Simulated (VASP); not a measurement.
# How uniaxial stress along [001] changes BAs (F-43m)

Wanted: the response of BAs to uniaxial stress along [001], as a table, with a fit that predicts a row left out.

Calculated with VASP 6.6.1; LDA; plane waves and PAW (B, As), in the first sound run; inputs show where later runs differ.

### Step 1. The structure

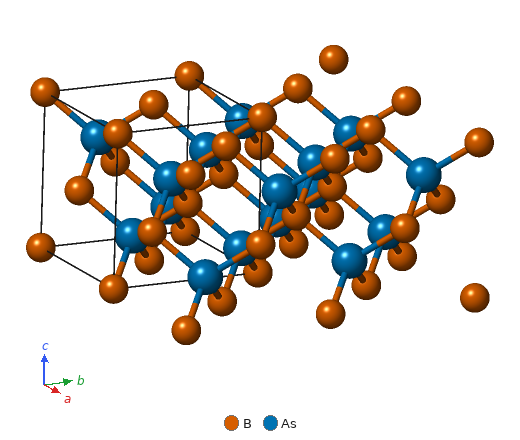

The starting structure, seen slightly off an axis (boron orange, arsenic blue). 2×2×1 cells are drawn. This picture shows the conventional cell, with its axes. Bonds to atoms that aren't drawn are left out. Some periodic images of atoms are drawn too.

### Step 2. Relax the crystal, LDA

The series starts from the cell that this level prefers, so that zero strain is near zero stress.

This step took 2 runs in a row; the last is shown.

Level: LDA; plane waves and PAW (B, As).

The input, INCAR:

```
SYSTEM = BAs
PREC = Accurate
ENCUT = 480
EDIFF = 1E-07
NELM = 120
ISMEAR = 0
SIGMA = 0.02
LREAL = .FALSE.
ALGO = Normal
GGA = CA
NBANDS = 10
LASPH = .TRUE.
LORBIT = 11
LWAVE = .FALSE.
LCHARG = .FALSE.
KPAR = 12
IBRION = 2
NSW = 40
ISIF = 3
EDIFFG = -0.005
POTIM = 0.4
```

The input, POSCAR:

```
BAs
1.0
    0.0000000000      2.3711864423      2.3711864423
    2.3711864423      0.0000000000      2.3711864423
    2.3711864423      2.3711864423      0.0000000000
B As
1 1
Direct
    0.0000000000      0.0000000000      0.0000000000
    0.2500000000      0.2500000000      0.2500000000
```

The input, KPOINTS:

```
Automatic mesh
0
Gamma
11 11 11
0 0 0
```

The projector-augmented-wave data sets are B and As (LDA family, release 64).

On the command line:

```sh
mpirun -np 12 vasp_std
```

What it wrote:

```text
[banner, memory and clock lines left out]
running   12 mpi-ranks, on    1 nodes
[...]
|                                                                             |
|           W    W    AA    RRRRR   N    N  II  N    N   GGGG   !!!           |
|           W    W   A  A   R    R  NN   N  II  NN   N  G    G  !!!           |
|           W    W  A    A  R    R  N N  N  II  N N  N  G       !!!           |
|           W WW W  AAAAAA  RRRRR   N  N N  II  N  N N  G  GGG   !            |
|           WW  WW  A    A  R   R   N   NN  II  N   NN  G    G                |
|           W    W  A    A  R    R  N    N  II  N    N   GGGG   !!!           |
|                                                                             |
|     For optimal performance we recommend to set                             |
|       NCORE = 2 up to number-of-cores-per-socket                            |
|     NCORE specifies how many cores store one orbital (NPAR=cpu/NCORE).      |
|     This setting can greatly improve the performance of VASP for DFT.       |
[...]
|     Unfortunately you need to use the default for GW and RPA                |
|     calculations (for HF NCORE is supported but not extensively tested      |
|     yet).                                                                   |
|                                                                             |

 LDA part: xc-table for (Slater(with rela. corr.)+CA(PZ))
 , standard interpolation
 POSCAR, INCAR and KPOINTS ok, starting setup
[...]
entering main loop
       N       E                     dE             d eps       ncg     rms          rms(c)
DAV:   1     0.116236973692E+02    0.11624E+02   -0.37856E+03  1120   0.671E+02
DAV:   2    -0.129845126785E+02   -0.24608E+02   -0.23448E+02  1546   0.106E+02
DAV:   3    -0.136938673852E+02   -0.70935E+00   -0.70778E+00  1340   0.180E+01
DAV:   4    -0.136959049849E+02   -0.20376E-02   -0.20375E-02  1350   0.105E+00
[...]
DAV:  11    -0.129262887899E+02   -0.13916E-05   -0.16086E-06  1362   0.929E-03    0.130E-02
DAV:  12    -0.129262886184E+02    0.17144E-06   -0.80753E-07  1244   0.399E-03    0.292E-03
DAV:  13    -0.129262886225E+02   -0.40207E-08   -0.29093E-08   710   0.126E-03
   1 F= -.12926289E+02 E0= -.12926289E+02  d E =-.129263E+02
[...]
reached required accuracy - stopping structural energy minimisation
```

Wall time 3.2 s (12 MPI ranks of Intel Xeon Platinum 8488C (Sapphire Rapids), shared host); peak memory 1.6 GiB; 30 s of CPU time.

Lines that name or quote the potential files are left out of all logs, and their timing lines are given in words.

Parts of OUTCAR (step 2):

```text
  Total        0.0001635      0.0001635      0.0001635     -0.0000000     -0.0000000     -0.0000000
  in kB        0.0098260      0.0098260      0.0098260     -0.0000000     -0.0000000     -0.0000000
  external PRESSURE =       0.0098260 kB  Pullay stress =       0.0000000 kB

 POSITION                                       TOTAL-FORCE (eV/Angst)
 -----------------------------------------------------------------------------------
      0.00000      0.00000      0.00000         0.000000      0.000000     -0.000000
      1.18559      1.18559      1.18559        -0.000000     -0.000000      0.000000
 -----------------------------------------------------------------------------------
    total drift:                                0.000000      0.000000      0.000000

  FREE ENERGIE OF THE ION-ELECTRON SYSTEM (eV)
  ---------------------------------------------------
  free  energy   TOTEN  =       -12.9262886225 eV

  energy  without entropy=      -12.9262886225  energy(sigma->0) =      -12.92628862

 reached required accuracy - stopping structural energy minimisation

[... 3 further parts left out ...]
[key lines of the parts left out:]
E-fermi :   6.5873
```

Numbers from this step:

- energy(sigma→0) of the program: -12.9263 eV
- stress, compression positive: xx, yy, zz 0.00, 0.00, 0.00 GPa
- volume: 26.664 Å³
- ionic steps: 1

### Step 3. Strain across the axis, LDA

One member in full: the axis is strained by 1 %, and the two directions across it are strained alike until their mean stress is under 0.012 GPa or five steps are spent.

This step took 3 runs, each at a new trial strain with the atoms of the one before; the last is shown.

Level: LDA; plane waves and PAW (B, As); cell typed or built by script.

INCAR, as its differences from that of step 2:

```diff
@@ -15,7 +15,7 @@
 LCHARG = .FALSE.
-KPAR = 12
-IBRION = 2
-NSW = 40
-ISIF = 3
-EDIFFG = -0.005
-POTIM = 0.4
+KPAR = 3
+IBRION = 1
+NSW = 25
+ISIF = 2
+EDIFFG = -0.004
+POTIM = 0.3
```

The input, POSCAR:

```
BAs
1.0
    0.0000000000      2.3663609240      2.3948983070
    2.3663609240      0.0000000000      2.3948983070
    2.3663609240      2.3663609240      0.0000000000
B As
1 1
Direct
    0.0000000000      0.0000000000      0.0000000000
    0.2500000000      0.2500000000      0.2500000000
```

KPOINTS is that of step 2.

On the command line:

```sh
mpirun -np 3 vasp_std
```

What it wrote:

```text
[banner, memory and clock lines left out]
running    3 mpi-ranks, on    1 nodes
[...]
LDA part: xc-table for (Slater(with rela. corr.)+CA(PZ))
 , standard interpolation
 POSCAR, INCAR and KPOINTS ok, starting setup
[...]
entering main loop
       N       E                     dE             d eps       ncg     rms          rms(c)
DAV:   1     0.104234689806E+02    0.10423E+02   -0.37370E+03  2528   0.665E+02
DAV:   2    -0.130344582123E+02   -0.23458E+02   -0.22255E+02  3548   0.104E+02
DAV:   3    -0.136788364605E+02   -0.64438E+00   -0.64301E+00  3020   0.172E+01
DAV:   4    -0.136806903524E+02   -0.18539E-02   -0.18538E-02  3112   0.100E+00
[...]
DAV:  11    -0.129241903406E+02   -0.14057E-05   -0.15888E-06  3032   0.930E-03    0.129E-02
DAV:  12    -0.129241901707E+02    0.16984E-06   -0.81358E-07  2802   0.400E-03    0.288E-03
DAV:  13    -0.129241901745E+02   -0.37520E-08   -0.29363E-08  1596   0.127E-03
   1 F= -.12924190E+02 E0= -.12924190E+02  d E =-.129242E+02
 BRION: g(F)=  0.434E-47 g(S)=  0.000E+00
 reached required accuracy - stopping structural energy minimisation
```

Run time: 8.4 s. Hardware: 3 MPI ranks; peak memory 0.42 GiB.

Parts of OUTCAR (step 3):

```text
  Total       -0.0000736     -0.0000736     -0.4300577      0.0000000      0.0000000      0.0000000
  in kB       -0.0043951     -0.0043951    -25.6896532      0.0000000      0.0000000      0.0000000
  external PRESSURE =      -8.5661478 kB  Pullay stress =       0.0000000 kB

 POSITION                                       TOTAL-FORCE (eV/Angst)
 -----------------------------------------------------------------------------------
      0.00000      0.00000      0.00000         0.000000      0.000000      0.000000
      1.18318      1.18318      1.19745        -0.000000     -0.000000     -0.000000
 -----------------------------------------------------------------------------------
    total drift:                                0.000000      0.000000      0.000000

  FREE ENERGIE OF THE ION-ELECTRON SYSTEM (eV)
  ---------------------------------------------------
  free  energy   TOTEN  =       -12.9241901745 eV

  energy  without entropy=      -12.9241901745  energy(sigma->0) =      -12.92419017

[... 1 part as in an earlier step ...]

[... 3 further parts left out ...]
[key lines of the parts left out:]
E-fermi :   6.4963
```

Numbers from this step:

```
energy(sigma→0) of the program : -12.9242 eV
stress, compression positive   : xx, yy, zz 0.00, 0.00, -2.57 GPa
ionic steps                    : 1
```

### Step 4. Band edges, TB-mBJ with spin-orbit coupling

Short lines in KPOINTS_OPT sample the zone centre along and across the axis, for masses, and the other valleys.

Level: TB-mBJ, spin-orbit coupling; plane waves and PAW (B, As); cell typed or built by script.

The input, INCAR:

```
SYSTEM = BAs
PREC = Accurate
ENCUT = 480
EDIFF = 1E-06
NELM = 150
ISMEAR = 0
SIGMA = 0.02
LREAL = .FALSE.
ALGO = Normal
METAGGA = MBJ
LASPH = .TRUE.
LNONCOLLINEAR = .TRUE.
MAGMOM = 0 0 0 0 0 0
NBANDS = 18
GGA_COMPAT = .FALSE.
LSORBIT = .TRUE.
LWAVE = .FALSE.
LCHARG = .FALSE.
KPAR = 3
```

POSCAR is that of step 3.

The input, KPOINTS:

```
Automatic mesh
0
Gamma
9 9 9
0 0 0
```

The input, KPOINTS_OPT:

```
Line mode
6
Line-mode
Reciprocal
  0.00000000   0.00000000   0.00000000
  0.01905800   0.01905800   0.00000000

  0.00000000   0.00000000   0.00000000
 -0.00000000  -0.01883090  -0.01883090

  0.31000000   0.31000000   0.00000000
  0.50000000   0.50000000   0.00000000

  0.00000000   0.31000000   0.31000000
  0.00000000   0.50000000   0.50000000

  0.45000000   0.45000000   0.45000000
  0.50000000   0.50000000   0.50000000

  0.45000000   0.00000000   0.00000000
  0.50000000   0.00000000   0.00000000

  0.42500000   0.42500000   0.00000000
  0.42500000   0.44383090   0.01883090

  0.50000000   0.50000000   0.50000000
  0.48668454   0.51331546   0.50000000
```

On the command line:

```sh
mpirun -np 3 vasp_ncl
```

What it wrote:

```text
[banner, memory and clock lines left out]
running    3 mpi-ranks, on    1 nodes
[...]
|                                                                             |
|               ----> ADVICE to this user running VASP <----                  |
|                                                                             |
|     You enforced a specific xc type in the INCAR file but a different       |
|     [... a line on the potential file left out ...]
|     I HOPE YOU KNOW WHAT YOU ARE DOING!                                     |
|                                                                             |

 LDA part: xc-table for (None), standard interpolation
 POSCAR, INCAR and KPOINTS ok, starting setup
[...]
entering main loop
       N       E                     dE             d eps       ncg     rms          rms(c)
DAV:   1    -0.841776292096E+01   -0.84178E+01   -0.31618E+03  4140   0.740E+02
DAV:   2    -0.349747454907E+02   -0.26557E+02   -0.24418E+02  5748   0.132E+02
DAV:   3    -0.361347073738E+02   -0.11600E+01   -0.11491E+01  4998   0.244E+01
DAV:   4    -0.361392804552E+02   -0.45731E-02   -0.45712E-02  4856   0.171E+00
[...]
DAV:  32    -0.330609982864E+02   -0.35525E-05   -0.66545E-12  2094   0.222E-05    0.241E-05
DAV:  33    -0.330610017739E+02   -0.34874E-05   -0.75218E-12  2094   0.241E-05    0.210E-05
DAV:  34    -0.330610013741E+02    0.39981E-06   -0.34416E-12  2094   0.173E-05
   1 F= -.33061001E+02 E0= -.33061001E+02  d E =-.682752E-14  mag=     0.0000    -0.0000    -0.0000
 Start KPOINTS_OPT (optional k-point list driver)
k-point batch [1-48\48]
       N       E                     dE             ncg
DAV:   1     0.175822449296E+04   -0.80636E+04     1728
DAV:   2     0.339684105231E+03   -0.14185E+04     2412
DAV:   3     0.281426884931E+03   -0.58257E+02     2084
DAV:   4     0.281134937315E+03   -0.29195E+00     2018
DAV:   5     0.281134003953E+03   -0.93336E-03     1962
DAV:   6     0.281133999744E+03   -0.42094E-05     1786
DAV:   7     0.281133999673E+03   -0.70912E-07     1626
```

Run time: 2.6 min. Hardware: 3 MPI ranks; peak memory 0.9 GiB.

From OUTCAR (step 4):

```text
  LATTYP: Found a body centered tetragonal cell.
 ALAT       =     3.3465397122
 C/A-ratio  =     1.4312684223

 Subroutine GETGRP returns: Found  8 space group operations
 (whereof  8 operations were pure point group operations)

The static configuration has the point symmetry D_2d.

 Found    115 irreducible k-points:

   k-points           NKPTS =    115   k-points in BZ     NKDIM =    115   number of bands    NBANDS=     18

   dimension x,y,z NGX =    24 NGY =   24 NGZ =   24
   dimension x,y,z NGXF=    48 NGYF=   48 NGZF=   48

   ENCUT  =  480.0 eV  35.28 Ry    5.94 a.u.   6.01  6.01  5.98*2*pi/ulx,y,z

   NELECT =       8.0000    total number of electrons

 E-fermi :   6.5789

 k-point     1 :       0.0000    0.0000    0.0000
  band No.  band energies     occupation
    ...
      4       6.2172      1.00000
      5       6.4204      1.00000
      6       6.4204      1.00000
      7       6.4861      1.00000
      8       6.4861      1.00000
      9      10.0543      0.00000
     10      10.0543      0.00000
     11      10.2358      0.00000
     12      10.2358      0.00000
     13      10.2900      0.00000
    ...

 k-point     2 :       0.1111    0.0000    0.0000
  band No.  band energies     occupation
    ...
      4       4.8070      1.00000
      5       5.9598      1.00000
      6       5.9694      1.00000
      7       6.1242      1.00000
      8       6.1244      1.00000
      9      10.3596      0.00000
     10      10.3896      0.00000
     11      10.6032      0.00000
     12      10.6272      0.00000
     13      10.7333      0.00000
    ...

  Total       11.6419516     11.6419516     11.0283109      0.0000000      0.0000000      0.0000000
  in kB      695.4362543    695.4362543    658.7802022      0.0000000      0.0000000      0.0000000
  external PRESSURE =     683.2175702 kB  Pullay stress =       0.0000000 kB

  FREE ENERGIE OF THE ION-ELECTRON SYSTEM (eV)
  ---------------------------------------------------
  free  energy   TOTEN  =       -33.0610013741 eV

  energy  without entropy=      -33.0610013741  energy(sigma->0) =      -33.06100137

 Spin-Orbit-Coupling matrix elements
 Ion:    1  E_soc:     -0.0000080
 Ion:    2  E_soc:     -0.0205123

[... 2 parts as in an earlier step ...]

[... 7 further parts left out ...]
```

### Step 5. Band edges, r2SCAN with spin-orbit coupling

Short lines in KPOINTS_OPT sample the zone centre along and across the axis, for masses, and the other valleys.

Level: r2SCAN, spin-orbit coupling; plane waves and PAW (B, As); cell typed or built by script.

INCAR, as its differences from that of step 4:

```diff
@@ -4,3 +4,3 @@
 EDIFF = 1E-06
-NELM = 150
+NELM = 100
 ISMEAR = 0
@@ -9,3 +9,3 @@
 ALGO = Normal
-METAGGA = MBJ
+METAGGA = R2SCAN
 LASPH = .TRUE.
```

POSCAR is that of step 4.

KPOINTS is that of step 4.

KPOINTS_OPT is that of step 4.

On the command line:

```sh
mpirun -np 3 vasp_ncl
```

What it wrote:

```text
[banner, memory and clock lines left out]
running    3 mpi-ranks, on    1 nodes
[...]
[... a notice as in an earlier step ...]

 LDA part: xc-table for (None), standard interpolation
 POSCAR, INCAR and KPOINTS ok, starting setup
[...]
entering main loop
       N       E                     dE             d eps       ncg     rms          rms(c)
DAV:   1    -0.142178100284E+03   -0.14218E+03   -0.32468E+03  4140   0.756E+02
DAV:   2    -0.170717113197E+03   -0.28539E+02   -0.26289E+02  5758   0.138E+02
DAV:   3    -0.172019655087E+03   -0.13025E+01   -0.12901E+01  4990   0.267E+01
DAV:   4    -0.172025459893E+03   -0.58048E-02   -0.58024E-02  4876   0.207E+00
[...]
DAV:  10    -0.170392876206E+03   -0.50766E-04   -0.38125E-05  4596   0.599E-02    0.425E-02
DAV:  11    -0.170392884433E+03   -0.82274E-05   -0.62368E-06  4490   0.278E-02    0.958E-03
DAV:  12    -0.170392884282E+03    0.15175E-06   -0.47773E-07  3746   0.873E-03
   1 F= -.17039288E+03 E0= -.17039288E+03  d E =-.132398E-16  mag=     0.0000    -0.0000    -0.0000
 Start KPOINTS_OPT (optional k-point list driver)
k-point batch [1-48\48]
       N       E                     dE             ncg
DAV:   1     0.168810194751E+04   -0.81338E+04     1728
DAV:   2     0.232996910439E+03   -0.14551E+04     2388
DAV:   3     0.170950689866E+03   -0.62046E+02     2060
DAV:   4     0.170616376696E+03   -0.33431E+00     1986
DAV:   5     0.170615252763E+03   -0.11239E-02     1934
DAV:   6     0.170615247731E+03   -0.50321E-05     1788
DAV:   7     0.170615247656E+03   -0.74836E-07     1602
```

It took 2.3 min on 3 MPI ranks; peak memory 0.87 GiB.

(Part 1 of 2 ends here.)

[Lines on the potential files, build, host, timing and source positions are cut from VASP's logs without a mark.]

[Logs are printed without paths, hosts, clocks, repeated set-up lines and the standing remarks that a program may print on its own settings, such as how far it seeks lower states.]

[Hosts, paths, dates, database ids (printed as entryN), source tags and the programs' standing remarks are cut or masked in the printed files.]

[In band tables of VASP the shares of atoms and orbitals are scaled to a sum of 1 inside the atoms' spheres.]
